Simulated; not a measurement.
# Where Cl sits on W(100)

Cl atoms on one face of a W(100) slab of five planes, one for every nine atoms of the outermost plane. The atoms were relaxed with PBE. Deeper planes are drawn paler.

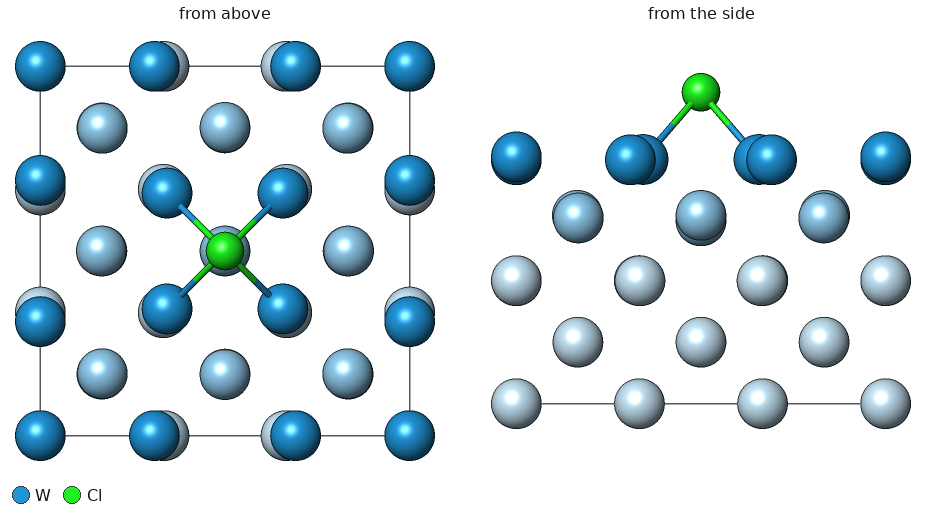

Each Cl sits in a hollow between four atoms, 1.72 Å above the outermost plane of W, with Cl–W distances of 2.72 Å. Whether another site would be lower in energy isn't told by this run.

Run time: 36 min on 4 threads of Arm Neoverse V1, shared host (relaxation of atoms, PBE, W45Cl, 46 atoms, k-mesh 4×4×1, cutoff 420 eV).
